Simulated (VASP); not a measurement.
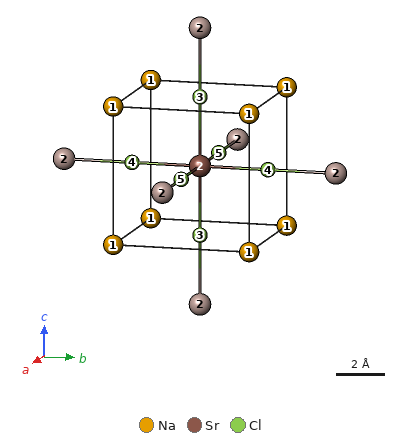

Figure 1. The input geometry (ball-and-stick view of the cell of the calculation, seen slightly off an axis; neighbours outside the cell are drawn fainter; atoms are numbered from 1 in the order of the input). An atom can appear more than once, as a periodic image.

Run report: NaSrCl$_{3}$, single-point calculation

The run: single-point calculation of NaSrCl$_{3}$ (Pm-3m, 5 atoms in the cell). Method and program: DFT, plane waves, PAW, settings varied from a PBE run (VASP 6.6.1).

The structure was built on a prototype by a generator; it need not be a known phase. The geometry comes from this level: r2SCAN (a point of a series of strains).

### OSZICAR
```
N       E                     dE             d eps       ncg     rms          rms(c)
DAV:   1     0.248185890399E+03    0.24819E+03   -0.14025E+04   612   0.891E+02
DAV:   2     0.913437856324E+01   -0.23905E+03   -0.23050E+03   650   0.242E+02
DAV:   3    -0.187055317396E+02   -0.27840E+02   -0.27702E+02   776   0.831E+01
DAV:   4    -0.195576908063E+02   -0.85216E+00   -0.84944E+00   808   0.156E+01
DAV:   5    -0.195846908751E+02   -0.27000E-01   -0.26986E-01   824   0.172E+00    0.133E+01
DAV:   6    -0.184855748218E+02    0.10991E+01   -0.19462E+00   651   0.549E+00    0.903E+00
DAV:   7    -0.182619019538E+02    0.22367E+00   -0.87381E-01   721   0.380E+00    0.290E+00
DAV:   8    -0.182278688189E+02    0.34033E-01   -0.11214E-01   684   0.155E+00    0.595E-01
DAV:   9    -0.182242254914E+02    0.36433E-02   -0.83946E-03   709   0.450E-01    0.255E-01
DAV:  10    -0.182223670731E+02    0.18584E-02   -0.11080E-02   580   0.540E-01    0.860E-02
DAV:  11    -0.182225339496E+02   -0.16688E-03   -0.60967E-04   805   0.128E-01    0.649E-02
DAV:  12    -0.182226241775E+02   -0.90228E-04   -0.59690E-05   762   0.432E-02    0.207E-02
DAV:  13    -0.182226409371E+02   -0.16760E-04   -0.32909E-05   613   0.253E-02    0.569E-03
DAV:  14    -0.182226420554E+02   -0.11183E-05   -0.18248E-06   791   0.726E-03    0.540E-03
DAV:  15    -0.182226419582E+02    0.97195E-07   -0.68006E-07   672   0.335E-03
   1 F= -.18222642E+02 E0= -.18222642E+02  d E =0.473174E-15
```

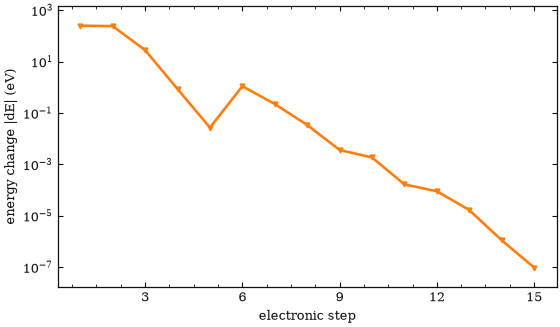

Figure 2. Convergence of the self-consistent field: energy change |dE| against the electronic step. It takes 15 electronic steps. The density is held fixed in the first few steps, and dE rises again when its update begins.

### Parts of OUTCAR
```
k-points           NKPTS =     10   k-points in BZ     NKDIM =     10   number of bands    NBANDS=     27

   NELECT =      38.0000    total number of electrons

   dimension x,y,z NGX =    36 NGY =   36 NGZ =   36
   dimension x,y,z NGXF=    72 NGYF=   72 NGZF=   72

  energy-cutoff  :      350.00
  volume of cell :      206.06
      direct lattice vectors                 reciprocal lattice vectors
     5.906531751  0.000000000  0.000000000     0.169304093  0.000000000  0.000000000
     0.000000000  5.906531751  0.000000000     0.000000000  0.169304093  0.000000000
     0.000000000  0.000000000  5.906531751     0.000000000  0.000000000  0.169304093

 k-points in reciprocal lattice and weights: KPOINTS created by Atomic Simulation Env
   0.00000000  0.00000000  0.00000000       0.016
   0.25000000  0.00000000  0.00000000       0.094
   0.50000000  0.00000000  0.00000000       0.047
   0.25000000  0.25000000  0.00000000       0.188
   0.50000000  0.25000000  0.00000000       0.188
   0.50000000  0.50000000  0.00000000       0.047
   0.25000000  0.25000000  0.25000000       0.125
   0.50000000  0.25000000  0.25000000       0.188
   0.50000000  0.50000000  0.25000000       0.094
   0.50000000  0.50000000  0.50000000       0.016

 E-fermi :  -2.1891

 k-point     1 :       0.0000    0.0000    0.0000
  band No.  band energies     occupation
      1     -34.9937      2.00000
      2     -26.0566      2.00000
      3     -26.0566      2.00000
      4     -26.0566      2.00000
      5     -17.0177      2.00000
      6     -17.0177      2.00000
      7     -17.0177      2.00000
      8     -14.6282      2.00000
      9     -14.4824      2.00000
     10     -14.4824      2.00000
     11      -3.2305      2.00000
     12      -3.2305      2.00000
     13      -3.2305      2.00000
     14      -2.5590      2.00000
     15      -2.5590      2.00000
     16      -2.5590      2.00000
     17      -2.4797      2.00000
     18      -2.4797      2.00000
     19      -2.4797      2.00000
     20       1.2007      0.00000
     21       3.8783      0.00000
     22       3.8783      0.00000
     23       3.8783      0.00000
     24       4.8979      0.00000
     25       5.1096      0.00000
     26       5.1096      0.00000
     27       5.8340      0.00000

 k-point     2 :       0.2500    0.0000    0.0000
  band No.  band energies     occupation
      1     -34.9936      2.00000
      2     -26.0566      2.00000
      3     -26.0565      2.00000
      4     -26.0565      2.00000
      5     -17.0777      2.00000
      6     -17.0174      2.00000
      7     -17.0174      2.00000
      8     -14.5927      2.00000
      9     -14.4819      2.00000
     10     -14.4004      2.00000
     11      -3.4066      2.00000
     12      -3.1785      2.00000
     13      -3.1785      2.00000
     14      -2.7521      2.00000
     15      -2.6400      2.00000
     16      -2.6400      2.00000
     17      -2.5895      2.00000
     18      -2.5013      2.00000
     19      -2.5013      2.00000
     20       1.6098      0.00000
     21       3.9285      0.00000
     22       4.1947      0.00000
     23       4.1947      0.00000
     24       4.2180      0.00000
     25       5.2273      0.00000
     26       5.4306      0.00000
     27       6.0854      0.00000

 k-point     3 :       0.5000    0.0000    0.0000
  band No.  band energies     occupation
      1     -34.9935      2.00000
      2     -26.0565      2.00000
      3     -26.0565      2.00000
      4     -26.0565      2.00000
      5     -17.1335      2.00000
      6     -17.0171      2.00000
      7     -17.0171      2.00000
      8     -14.5790      2.00000
      9     -14.4813      2.00000
     10     -14.2990      2.00000
     11      -3.6309      2.00000
     12      -3.1000      2.00000
     13      -3.1000      2.00000
     14      -2.9266      2.00000
     15      -2.7636      2.00000
     16      -2.7636      2.00000
     17      -2.6193      2.00000
     18      -2.5043      2.00000
     19      -2.5043      2.00000
     20       2.2501      0.00000
     21       3.3137      0.00000
     22       3.9818      0.00000
     23       4.5203      0.00000
     24       4.5203      0.00000
     25       5.2984      0.00000
     26       5.4854      0.00000
     27       6.2823      0.00000

 k-point     4 :       0.2500    0.2500    0.0000
  band No.  band energies     occupation
      1     -34.9935      2.00000
      2     -26.0566      2.00000
      3     -26.0566      2.00000
      4     -26.0565      2.00000
      5     -17.0777      2.00000
      6     -17.0770      2.00000
      7     -17.0172      2.00000
      8     -14.5513      2.00000
      9     -14.4167      2.00000
     10     -14.3887      2.00000
     11      -3.5052      2.00000
     12      -3.2562      2.00000
     13      -3.1272      2.00000
     14      -3.0072      2.00000
     15      -2.6693      2.00000
     16      -2.6589      2.00000
     17      -2.6546      2.00000
     18      -2.5818      2.00000
     19      -2.4344      2.00000
     20       1.9287      0.00000
     21       4.1436      0.00000
     22       4.2157      0.00000
     23       4.3115      0.00000
     24       4.6883      0.00000
     25       4.7842      0.00000
     26       5.5574      0.00000
     27       5.8247      0.00000

 k-point     5 :       0.5000    0.2500    0.0000
  band No.  band energies     occupation
      1     -34.9934      2.00000
      2     -26.0566      2.00000
      3     -26.0565      2.00000
      4     -26.0565      2.00000
      5     -17.1332      2.00000
      6     -17.0771      2.00000
      7     -17.0169      2.00000
      8     -14.5393      2.00000
      9     -14.4032      2.00000
     10     -14.2984      2.00000
     11      -3.7091      2.00000
     12      -3.2630      2.00000
     13      -3.1766      2.00000
     14      -3.0470      2.00000
     15      -2.7609      2.00000
     16      -2.7580      2.00000
     17      -2.6572      2.00000
     18      -2.6087      2.00000
     19      -2.3785      2.00000
     20       2.3831      0.00000
     21       3.7207      0.00000
     22       4.3456      0.00000
     23       4.5184      0.00000
     24       4.6129      0.00000
     25       5.2571      0.00000
     26       5.6670      0.00000
     27       5.7070      0.00000

 k-point     6 :       0.5000    0.5000    0.0000
  band No.  band energies     occupation
      1     -34.9933      2.00000
      2     -26.0566      2.00000
      3     -26.0566      2.00000
      4     -26.0565      2.00000
      5     -17.1328      2.00000
      6     -17.1328      2.00000
      7     -17.0166      2.00000
      8     -14.5294      2.00000
      9     -14.2978      2.00000
     10     -14.2978      2.00000
     11      -3.8637      2.00000
     12      -3.3705      2.00000
     13      -3.3242      2.00000
     14      -2.9527      2.00000
     15      -2.7524      2.00000
     16      -2.7524      2.00000
     17      -2.7523      2.00000
     18      -2.7523      2.00000
     19      -2.2480      2.00000
     20       2.5494      0.00000
     21       4.3045      0.00000
     22       4.3045      0.00000
     23       4.8013      0.00000
     24       4.8013      0.00000
     25       4.9237      0.00000
     26       5.2172      0.00000
     27       5.7610      0.00000

 k-point     7 :       0.2500    0.2500    0.2500
  band No.  band energies     occupation
      1     -34.9934      2.00000
      2     -26.0566      2.00000
      3     -26.0566      2.00000
      4     -26.0566      2.00000
      5     -17.0778      2.00000
      6     -17.0767      2.00000
      7     -17.0767      2.00000
      8     -14.4620      2.00000
      9     -14.3881      2.00000
     10     -14.3881      2.00000
     11      -3.6052      2.00000
     12      -3.2368      2.00000
     13      -3.2368      2.00000
     14      -3.0451      2.00000
     15      -2.9425      2.00000
     16      -2.9425      2.00000
     17      -2.4598      2.00000
     18      -2.4598      2.00000
     19      -2.4072      2.00000
     20       2.1365      0.00000
     21       3.9947      0.00000
     22       4.6079      0.00000
     23       4.6079      0.00000
     24       4.9791      0.00000
     25       4.9791      0.00000
     26       5.0374      0.00000
     27       6.3089      0.00000

 k-point     8 :       0.5000    0.2500    0.2500
  band No.  band energies     occupation
      1     -34.9934      2.00000
      2     -26.0566      2.00000
      3     -26.0566      2.00000
      4     -26.0566      2.00000
      5     -17.1328      2.00000
      6     -17.0771      2.00000
      7     -17.0764      2.00000
      8     -14.4370      2.00000
      9     -14.3876      2.00000
     10     -14.2979      2.00000
     11      -3.7947      2.00000
     12      -3.2839      2.00000
     13      -3.1909      2.00000
     14      -3.1894      2.00000
     15      -3.1042      2.00000
     16      -2.9630      2.00000
     17      -2.4416      2.00000
     18      -2.4235      2.00000
     19      -2.3525      2.00000
     20       2.3740      0.00000
     21       4.0451      0.00000
     22       4.4726      0.00000
     23       4.6839      0.00000
     24       4.8801      0.00000
     25       5.3083      0.00000
     26       5.8833      0.00000
     27       5.8842      0.00000

 k-point     9 :       0.5000    0.5000    0.2500
  band No.  band energies     occupation
      1     -34.9933      2.00000
      2     -26.0566      2.00000
      3     -26.0566      2.00000
      4     -26.0566      2.00000
      5     -17.1325      2.00000
      6     -17.1325      2.00000
      7     -17.0764      2.00000
      8     -14.4118      2.00000
      9     -14.2973      2.00000
     10     -14.2973      2.00000
     11      -3.9467      2.00000
     12      -3.3688      2.00000
     13      -3.3047      2.00000
     14      -3.2006      2.00000
     15      -3.1289      2.00000
     16      -3.1289      2.00000
     17      -2.3871      2.00000
     18      -2.3871      2.00000
     19      -2.2463      2.00000
     20       2.3491      0.00000
     21       4.5944      0.00000
     22       4.5944      0.00000
     23       5.0732      0.00000
     24       5.0732      0.00000
     25       5.1757      0.00000
     26       5.3949      0.00000
     27       5.9227      0.00000

 k-point    10 :       0.5000    0.5000    0.5000
  band No.  band energies     occupation
      1     -34.9932      2.00000
      2     -26.0566      2.00000
      3     -26.0566      2.00000
      4     -26.0566      2.00000
      5     -17.1321      2.00000
      6     -17.1321      2.00000
      7     -17.1321      2.00000
      8     -14.2968      2.00000
      9     -14.2968      2.00000
     10     -14.2968      2.00000
     11      -4.0817      2.00000
     12      -3.3670      2.00000
     13      -3.3670      2.00000
     14      -3.2847      2.00000
     15      -3.2847      2.00000
     16      -3.2847      2.00000
     17      -2.2445      2.00000
     18      -2.2445      2.00000
     19      -2.2445      2.00000
     20       2.1707      0.00000
     21       5.1561      0.00000
     22       5.1561      0.00000
     23       5.1561      0.00000
     24       5.4592      0.00000
     25       5.4592      0.00000
     26       5.4592      0.00000
     27       6.0468      0.00000

  Total       -2.5259972     -2.5259972     -2.5259972      0.0000000      0.0000000      0.0000000
  in kB      -19.6401962    -19.6401962    -19.6401962      0.0000000      0.0000000      0.0000000
  external PRESSURE =     -19.6401962 kB  Pullay stress =       0.0000000 kB

 POSITION                                       TOTAL-FORCE (eV/Angst)
 -----------------------------------------------------------------------------------
      0.00000      0.00000      0.00000         0.000000      0.000000      0.000000
      2.95327      2.95327      2.95327         0.000000      0.000000      0.000000
      2.95327      2.95327      0.00000         0.000000      0.000000      0.000000
      2.95327      0.00000      2.95327         0.000000      0.000000      0.000000
      0.00000      2.95327      2.95327         0.000000      0.000000      0.000000
 -----------------------------------------------------------------------------------
    total drift:                                0.000000      0.000000      0.000000

  FREE ENERGIE OF THE ION-ELECTRON SYSTEM (eV)
  ---------------------------------------------------
  free  energy   TOTEN  =       -18.2226419582 eV

  energy  without entropy=      -18.2226419582  energy(sigma->0) =      -18.22264196
```

This output came from the following input.

### INCAR
```
EDIFF = 1.00e-07
GGA = PE
PREC = Accurate
IBRION = -1
ISIF = 2
NBANDS = 27
NELM = 120
NSW = 0
LASPH = .TRUE.
LCHARG = .FALSE.
LWAVE = .FALSE.
LREAL = .FALSE.
ISMEAR = 1
SIGMA = 0.01
ENCUT = 350
```

### KPOINTS
```
KPOINTS created by Atomic Simulation Environment
0
Gamma
4 4 4
0 0 0
```

### POSCAR
```
Na Sr Cl
 1.0000000000000000
     5.9065317510000002    0.0000000000000000    0.0000000000000000
     0.0000000000000000    5.9065317510000002    0.0000000000000000
     0.0000000000000000    0.0000000000000000    5.9065317510000002
 Na  Sr  Cl
   1   1   3
Cartesian
  0.0000000000000000  0.0000000000000000  0.0000000000000000
  2.9532658755000001  2.9532658755000001  2.9532658755000001
  2.9532658755000001  2.9532658755000001  0.0000000000000000
  2.9532658755000001  0.0000000000000000  2.9532658755000001
  0.0000000000000000  2.9532658755000001  2.9532658755000001
```

Command:
```bash
mpirun -np 1 vasp_std
```

### Key numbers

- outcome: converged
- space group (tolerance 0.01 Å): Pm-3m (221)
- electrons treated: 38
- free energy: −18.2226 eV
- Fermi energy: −2.189 eV
- band gap: 3.45 eV
- pressure: −1.96 GPa
- largest force (length of the vector): under 0.001 eV/Å
- hardware: 1 CPU thread, shared host
- wall time: 23 s
- peak memory: 0.21 GiB

### Notes

Settings chosen away from the usual ones: ISMEAR = 1; SIGMA = 0.01; ENCUT = 350. These settings are looser than, or depart from, a standard set-up, so the numbers are not reference values for this system.

Hardware used: one MPI rank of Intel Xeon Platinum 8488C. The machine was shared with other jobs.
